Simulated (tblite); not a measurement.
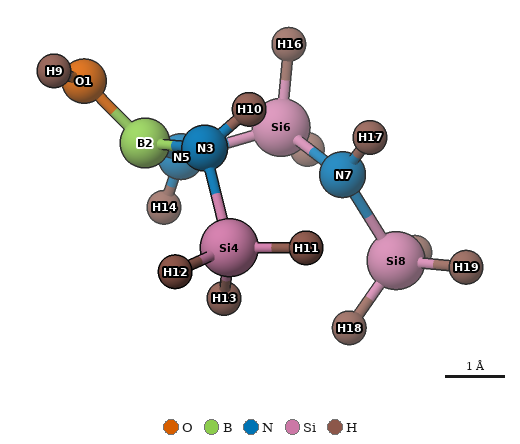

*The structure as given in the input (ball-and-stick view, seen at a tilt; atoms are numbered from 1 in the order of the input).*

Bond lengths as drawn: B–N 1.57 Å, B–O 1.49 Å, H–N 1.01 to 1.03 Å, H–O 0.98 Å, H–Si 1.41 to 1.44 Å and N–Si 1.80 to 1.84 Å.

## Geometry relaxation, with input and output: BSi$_{3}$N$_{3}$H$_{12}$O (part 1 of 3)

The run: geometry relaxation of BSi$_{3}$N$_{3}$H$_{12}$O. Method and program: GFN2-xTB geometry optimisation, gas phase (tblite 0.8.0).

What the program printed
```
step      E/eV     max force
  0    -693.29232    3.964
  1    -694.13205    2.678
  2    -694.69659    1.351
  3    -694.82187    0.892
  4    -694.95139    0.998
  5    -695.02890    0.906
  6    -695.11686    0.761
  7    -695.17940    0.734
  8    -695.23369    0.591
  9    -695.26799    0.453
 10    -695.30250    0.471
 11    -695.33441    0.484
 12    -695.37320    0.593
 13    -695.41983    0.641
 14    -695.46241    0.506
 15    -695.49416    0.406
 16    -695.51297    0.361
 17    -695.52790    0.661
 18    -695.54227    0.460
 19    -695.55619    0.257
 20    -695.56957    0.259
 21    -695.57795    0.255
 22    -695.59824    0.370
 23    -695.61514    0.320
 24    -695.63086    0.276
 25    -695.64384    0.354
 26    -695.65479    0.290
 27    -695.66540    0.279
 28    -695.67534    0.199
 29    -695.68385    0.215
 30    -695.69641    0.277
 31    -695.70950    0.281
 32    -695.72070    0.241
 33    -695.73001    0.232
 34    -695.74134    0.329
 35    -695.75480    0.305
 36    -695.76626    0.245
 37    -695.77281    0.180
 38    -695.77634    0.241
 39    -695.78090    0.238
 40    -695.78868    0.202
 41    -695.79505    0.211
 42    -695.80099    0.188
 43    -695.80551    0.154
 44    -695.81017    0.131
 45    -695.81494    0.139
 46    -695.81965    0.134
 47    -695.82393    0.167
 48    -695.82860    0.160
 49    -695.83394    0.167
 50    -695.84297    0.246
 51    -695.85188    0.284
 52    -695.86380    0.286
 53    -695.87581    0.299
 54    -695.88842    0.433
 55    -695.89693    0.329
 56    -695.90686    0.306
 57    -695.91776    0.225
 58    -695.93064    0.353
 59    -695.93902    0.221
 60    -695.94506    0.177
 61    -695.94811    0.168
 62    -695.94962    0.131
 63    -695.95113    0.099
 64    -695.95431    0.121
 65    -695.95643    0.122
 66    -695.95948    0.128
 67    -695.96149    0.131
 68    -695.96352    0.096
 69    -695.96586    0.122
 70    -695.96851    0.125
 71    -695.97074    0.128
 72    -695.97276    0.112
 73    -695.97512    0.169
 74    -695.97852    0.216
 75    -695.98220    0.203
 76    -695.98492    0.259
 77    -695.98678    0.107
 78    -695.98866    0.101
 79    -695.99092    0.110
 80    -695.99241    0.112
 81    -695.99408    0.131
 82    -695.99560    0.128
 83    -695.99770    0.107
 84    -695.99990    0.089
 85    -696.00157    0.093
 86    -696.00282    0.114
 87    -696.00466    0.129
 88    -696.00750    0.128
 89    -696.01066    0.116
 90    -696.01262    0.162
 91    -696.01417    0.099
 92    -696.01532    0.076
 93    -696.01819    0.131
 94    -696.02227    0.172
 95    -696.03115    0.247
 96    -696.04009    0.312
 97    -696.05307    0.354
 98    -696.06524    0.234
 99    -696.07022    0.360
100    -696.08069    0.213
101    -696.08678    0.124
102    -696.09601    0.308
103    -696.10004    0.358
104    -696.10595    0.159
105    -696.11205    0.164
106    -696.11498    0.188
107    -696.11852    0.285
108    -696.12294    0.305
109    -696.12810    0.207
110    -696.13307    0.120
111    -696.13974    0.159
112    -696.14437    0.162
113    -696.14790    0.143
114    -696.15056    0.205
115    -696.15270    0.126
116    -696.15492    0.106
117    -696.15683    0.068
118    -696.15793    0.103
119    -696.16008    0.131
120    -696.16234    0.169
121    -696.16469    0.135
122    -696.16678    0.085
123    -696.16843    0.084
124    -696.16987    0.082
125    -696.17128    0.079
126    -696.17259    0.151
127    -696.17372    0.127
128    -696.17515    0.080
129    -696.17686    0.117
130    -696.17772    0.104
131    -696.17883    0.066
132    -696.17967    0.098
133    -696.18066    0.103
134    -696.18173    0.094
135    -696.18282    0.063
136    -696.18364    0.066
137    -696.18430    0.073
138    -696.18498    0.090
139    -696.18565    0.066
140    -696.18619    0.065
141    -696.18664    0.052
142    -696.18707    0.052
143    -696.18740    0.108
144    -696.18790    0.071
145    -696.18839    0.070
146    -696.18889    0.072
147    -696.18925    0.059
148    -696.18974    0.062
149    -696.19024    0.057
150    -696.19078    0.047
151    -696.19133    0.052
152    -696.19201    0.061
153    -696.19283    0.066
154    -696.19373    0.085
155    -696.19463    0.099
156    -696.19559    0.082
157    -696.19674    0.103
158    -696.19804    0.098
159    -696.19915    0.069
160    -696.19988    0.063
161    -696.20045    0.059
162    -696.20113    0.070
163    -696.20199    0.109
164    -696.20303    0.106
165    -696.20411    0.083
166    -696.20521    0.094
167    -696.20632    0.078
168    -696.20727    0.100
169    -696.20797    0.089
170    -696.20854    0.063
171    -696.20916    0.069
172    -696.20990    0.072
173    -696.21069    0.080
174    -696.21154    0.087
175    -696.21238    0.080
176    -696.21328    0.063
177    -696.21412    0.062
178    -696.21497    0.073
179    -696.21570    0.075
180    -696.21649    0.085
181    -696.21749    0.090
182    -696.21869    0.091
183    -696.21988    0.087
184    -696.22059    0.095
185    -696.22135    0.086
186    -696.22206    0.053
187    -696.22264    0.059
188    -696.22301    0.043
189    -696.22330    0.064
190    -696.22367    0.048
191    -696.22403    0.045
192    -696.22447    0.051
193    -696.22466    0.038
194    -696.22494    0.034
195    -696.22511    0.039
196    -696.22528    0.033
197    -696.22543    0.031
198    -696.22557    0.022
199    -696.22566    0.019
200    -696.22572    0.019
201    -696.22572    0.019
202    -696.22643    0.007
```

Trajectory as extended XYZ (Å, eV, eV/Å), 27 frames, from step=0 to step=202
```
20
Properties=species:S:1:pos:R:3:forces:R:3 step=0 energy=-693.29232
O    -2.5696   -1.4103   -0.7444    2.8330   0.2300  -0.8310
B    -1.1413   -1.0041   -0.6310   -2.0300   0.5020   3.3680
N    -0.2367   -1.8642    0.3212    0.6940   0.0840  -2.8890
Si    1.4472   -2.1978   -0.3171   -2.8200   0.6300   1.1680
N    -0.8753    0.5471   -0.5912    0.4920  -1.8130   0.4130
Si   -0.2938    1.2060    0.9783    0.9600  -2.2600  -1.1240
N     1.2103    0.2997    1.5217    0.2020   2.2200  -0.6710
Si    2.7914    1.1497    1.1893   -2.0730  -1.2840   0.8550
H    -2.8517   -2.3456   -0.8667    0.8400   1.0710   0.4290
H    -0.3053   -1.6782    1.3115   -0.1250   0.0830  -0.5200
H     2.3271   -2.3245    0.7765    0.6800  -0.1990   0.9600
H     1.4171   -3.3979   -1.0801   -0.1720  -0.8570  -0.5330
H     1.8571   -1.1262   -1.1441    0.3900   0.7850  -0.7980
H    -0.4588    0.9408   -1.4412   -0.4780  -0.2300   0.6520
H     0.0148    2.5849    0.8318    0.1720   0.7950  -0.3520
H    -1.2990    1.0555    1.9926   -0.4100  -0.2540   0.3290
H     1.1124   -0.1956    2.3965    0.1890   0.1750  -0.1500
H     3.2521    0.7909   -0.0998    0.2740  -0.2920  -0.9960
H     3.7383    0.7433    2.1758    0.4550  -0.2850   0.6140
H     2.6001    2.5597    1.2507   -0.0720   0.9010   0.0750
20
Properties=species:S:1:pos:R:3:forces:R:3 step=8 energy=-695.23369
O    -2.3912   -1.2968   -0.9284    0.1690  -0.3520   0.1540
B    -1.1945   -0.9676   -0.4245    0.4380   0.0430  -0.0970
N    -0.2591   -1.9361    0.2097   -0.5160   0.2380   0.1620
Si    1.3657   -2.1705   -0.3277   -0.1230  -0.0760  -0.0300
N    -0.7875    0.4137   -0.4524    0.0710  -0.1760  -0.2620
Si   -0.2599    1.1801    0.9838    0.0260   0.0480  -0.1700
N     1.2229    0.5423    1.5919   -0.1050  -0.0130   0.3440
Si    2.7817    1.1532    1.2064    0.1830   0.0940   0.0030
H    -2.6282   -2.2099   -0.7601   -0.0680  -0.0420  -0.2030
H    -0.3135   -1.7483    1.2017    0.0790  -0.2010  -0.0070
H     2.2553   -2.3348    0.8207   -0.0260   0.0130   0.1020
H     1.3362   -3.4201   -1.0803   -0.0630  -0.1700  -0.1590
H     1.8755   -1.1142   -1.2013    0.0270   0.0230  -0.0710
H    -0.6572    0.8223   -1.3592   -0.2750   0.2450   0.0980
H    -0.0081    2.5673    0.6946   -0.0370   0.3790  -0.1970
H    -1.2966    0.9610    1.9752   -0.1560  -0.0800   0.3010
H     1.1458   -0.1535    2.3102    0.1310  -0.1070   0.0100
H     3.2291    0.7604   -0.1308    0.0390  -0.0160  -0.0200
H     3.7054    0.6853    2.2346    0.0400  -0.0770   0.0640
H     2.6145    2.5993    1.2662    0.1640   0.2260  -0.0240
20
Properties=species:S:1:pos:R:3:forces:R:3 step=16 energy=-695.51297
O    -2.2824   -1.3431   -1.0035   -0.0230   0.1030   0.0390
B    -1.1242   -0.9643   -0.4212    0.2090  -0.0730  -0.2270
N    -0.2726   -1.9610    0.2504   -0.1590   0.2340   0.1020
Si    1.3184   -2.2289   -0.3565   -0.0240  -0.0410   0.0790
N    -0.6458    0.3890   -0.4890   -0.2670  -0.2150   0.1120
Si   -0.2554    1.2226    0.9846    0.1310  -0.1530  -0.1730
N     1.2169    0.7140    1.7386    0.0940   0.0050  -0.0680
Si    2.7978    1.2060    1.2433    0.1780   0.0480  -0.0420
H    -2.5549   -2.2472   -0.8278    0.1700   0.1210  -0.1290
H    -0.3205   -1.8789    1.2527   -0.0210  -0.0740   0.0300
H     2.1593   -2.3365    0.8308    0.1860  -0.1470   0.0910
H     1.2534   -3.4671   -1.1362   -0.0240  -0.0840  -0.0290
H     1.8497   -1.1721   -1.2122    0.0190   0.0390  -0.0960
H    -0.9456    0.9457   -1.2742   -0.1890  -0.0240   0.1580
H    -0.0782    2.6065    0.5695   -0.0470   0.0500   0.0570
H    -1.2601    0.9344    2.0110   -0.1140   0.1020   0.0660
H     1.2077   -0.1559    2.2474   -0.1440   0.0430  -0.0520
H     3.2280    0.7588   -0.0909   -0.0300   0.0070   0.0680
H     3.6984    0.6419    2.2566   -0.0180   0.0590  -0.0200
H     2.7463    2.6691    1.2569    0.0760   0.0020   0.0340
20
Properties=species:S:1:pos:R:3:forces:R:3 step=24 energy=-695.63086
O    -2.2152   -1.3348   -1.0746    0.0210  -0.1010  -0.0480
B    -1.0823   -0.9684   -0.4377   -0.0410   0.0320   0.0630
N    -0.2376   -1.9227    0.2886   -0.0650   0.0330  -0.0150
Si    1.3295   -2.2876   -0.3175   -0.0060  -0.0430  -0.0250
N    -0.7143    0.4027   -0.4722   -0.0920   0.0260   0.0860
Si   -0.2431    1.2372    0.9693    0.1020   0.1320   0.0670
N     1.2481    0.7670    1.7043    0.0750   0.0110  -0.0970
Si    2.8607    1.2535    1.2612   -0.0870  -0.1250  -0.0470
H    -2.4475   -2.2573   -0.9874    0.0160  -0.1000  -0.0750
H    -0.3893   -1.9691    1.2832    0.0230  -0.0150  -0.1160
H     2.2240   -2.4692    0.8358   -0.0530  -0.0440  -0.0840
H     1.1956   -3.5076   -1.1361    0.0250  -0.0520   0.0880
H     1.8185   -1.2471   -1.2262    0.0660   0.0090   0.0520
H    -1.2468    0.9653   -1.1169   -0.0180  -0.0420  -0.0440
H    -0.1478    2.6224    0.5597    0.0790   0.2430  -0.0580
H    -1.2512    1.0239    2.0095   -0.0840  -0.0130   0.1830
H     1.1781   -0.1154    2.1887    0.1580   0.0640  -0.0180
H     3.2365    0.7502   -0.0803    0.0190   0.1330   0.2260
H     3.7362    0.6589    2.2948   -0.1330   0.1290  -0.1560
H     2.8842    2.7309    1.2845   -0.0040  -0.2760   0.0180
20
Properties=species:S:1:pos:R:3:forces:R:3 step=32 energy=-695.72070
O    -2.1325   -1.3774   -1.1925    0.0710  -0.0980   0.0330
B    -1.0962   -0.9532   -0.4251   -0.0670   0.0120   0.0660
N    -0.2207   -1.8847    0.2944    0.0420   0.0090  -0.0510
Si    1.3149   -2.3558   -0.3115    0.0690  -0.0850  -0.0060
N    -0.8933    0.4464   -0.3600   -0.0250  -0.0110   0.1070
Si   -0.2765    1.3498    0.9866    0.1880  -0.0760   0.1300
N     1.2457    0.8256    1.6292    0.1350  -0.0360   0.0020
Si    2.8810    1.2598    1.2526    0.0510   0.0410  -0.0550
H    -2.2808   -2.3217   -1.1933    0.0560  -0.0520  -0.0630
H    -0.4373   -2.0714    1.2592    0.0090   0.0540  -0.1020
H     2.2437   -2.6291    0.8018   -0.1670   0.0790  -0.0250
H     1.1562   -3.6119   -1.0792    0.0010   0.0670  -0.0010
H     1.8494   -1.3153   -1.1988   -0.0210  -0.0870   0.0380
H    -1.5252    0.9537   -0.9582    0.0320   0.0670  -0.0670
H    -0.1449    2.7345    0.5382    0.0250  -0.0730  -0.0140
H    -1.2167    1.1442    2.0956   -0.0450   0.1070   0.1490
H     1.2249   -0.0540    2.1238   -0.2200   0.0290  -0.0680
H     3.3134    0.7803   -0.0636    0.0210  -0.0030  -0.0030
H     3.7359    0.7021    2.3080   -0.0770  -0.0960  -0.0150
H     2.9955    2.7113    1.3231   -0.0780   0.1510  -0.0540
20
Properties=species:S:1:pos:R:3:forces:R:3 step=40 energy=-695.78868
O    -2.0615   -1.4268   -1.2666    0.1030  -0.0110   0.0250
B    -1.1162   -0.9445   -0.4100   -0.0950   0.0110  -0.0120
N    -0.1981   -1.8486    0.2840    0.0140  -0.0650   0.0980
Si    1.2981   -2.4168   -0.3235    0.0890  -0.0390   0.0300
N    -1.0406    0.4565   -0.2230   -0.0180  -0.0260  -0.0460
Si   -0.2883    1.3973    1.0348    0.0340  -0.0580  -0.0370
N     1.2614    0.8621    1.5861   -0.0300  -0.1310   0.0300
Si    2.9053    1.2933    1.2355   -0.1160  -0.0730  -0.0060
H    -2.0956   -2.3819   -1.3549    0.0940   0.1780   0.0190
H    -0.4533   -2.1179    1.2195    0.0070   0.0740  -0.0560
H     2.1781   -2.6911    0.8239   -0.0820   0.0150  -0.0120
H     1.1261   -3.6842   -1.0757   -0.0060   0.1190   0.0070
H     1.8798   -1.3886   -1.1900   -0.0260  -0.0770  -0.0350
H    -1.6560    0.9769   -0.8327    0.0420  -0.0570   0.0780
H    -0.1214    2.7491    0.5126   -0.0120   0.0080  -0.0510
H    -1.1607    1.2999    2.2157   -0.0200   0.0620   0.0540
H     1.1886   -0.0317    2.0513    0.0690   0.0170  -0.0610
H     3.3843    0.8084   -0.0639   -0.0210   0.0200  -0.0280
H     3.6946    0.6730    2.3026    0.0220  -0.0140   0.0270
H     3.0117    2.7488    1.3047   -0.0490   0.0470  -0.0260
20
Properties=species:S:1:pos:R:3:forces:R:3 step=48 energy=-695.82860
O    -1.9163   -1.3972   -1.3622   -0.0460   0.0040  -0.1330
B    -1.0985   -0.9307   -0.3849   -0.0220   0.0250   0.0240
N    -0.1904   -1.8428    0.3028    0.0450   0.0250   0.0430
Si    1.2839   -2.4600   -0.3019    0.0440  -0.0770  -0.0400
N    -1.1594    0.4459   -0.0845    0.0840  -0.0260   0.1300
Si   -0.3066    1.4298    1.0660    0.1200   0.0140   0.0910
N     1.2527    0.8450    1.5440   -0.0150  -0.0290  -0.0350
Si    2.8942    1.3033    1.2228   -0.1240  -0.0600  -0.0410
H    -1.8240   -2.3345   -1.5232   -0.0180  -0.0360  -0.0590
H    -0.4654   -2.1234    1.2256    0.0230   0.0960   0.1260
H     2.1101   -2.7760    0.8676    0.0230   0.0270  -0.0070
H     1.0771   -3.6925   -1.0807   -0.0520  -0.1440  -0.0250
H     1.8938   -1.5099   -1.2271    0.0420   0.1200   0.0400
H    -1.8433    0.9400   -0.6341   -0.0160   0.0280  -0.0370
H    -0.1329    2.7367    0.4389    0.0420   0.0220  -0.0290
H    -1.1044    1.4954    2.3039   -0.0210  -0.0200  -0.0100
H     1.2105   -0.0765    1.9519   -0.0910  -0.0350  -0.0410
H     3.4001    0.8486   -0.0765   -0.0140  -0.0350  -0.0460
H     3.6650    0.6756    2.2981    0.0540  -0.0070   0.0240
H     2.9901    2.7561    1.2839   -0.0570   0.1090   0.0250
```

Run time: the GFN2-xTB geometry optimisation behind this (20 atoms in its input) took 14 s of wall time on one thread of Arm Neoverse V1. The host was shared with other jobs.
